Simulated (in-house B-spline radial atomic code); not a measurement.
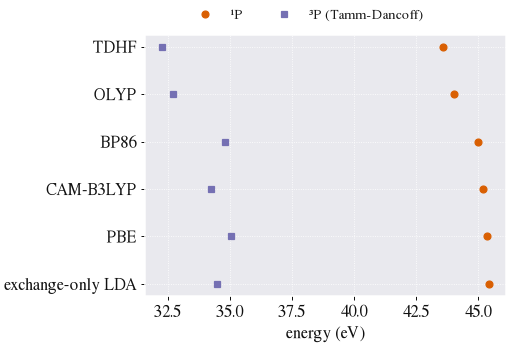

The closed-shell system Rh¹⁵⁺, [Ar] 3d10 4s2. All runs are linear response, scalar-relativistic (spin-free X2C), without spin-orbit coupling, computed with an in-house B-spline radial code. The plot shows the lowest ¹P (full response) and ³P (Tamm-Dancoff) excitations, 4s→4p, by BP86, CAM-B3LYP, OLYP, PBE, TDHF and exchange-only LDA.

Q: How far do the methods spread?

A: The ¹P energy runs from 43.6 eV (TDHF) to 45.5 eV (exchange-only LDA), the ³P energy from 32.3 eV (TDHF) to 35.0 eV (PBE). The gap between the two (full singlet less Tamm-Dancoff triplet) is smallest for BP86 (10.2 eV) and largest for TDHF (11.3 eV).

Timing: 6 timed runs behind this took 1.1 to 2.4 s of wall time each (median 1.4 s), on one thread of Arm Neoverse N1. The hosts were shared with other jobs.
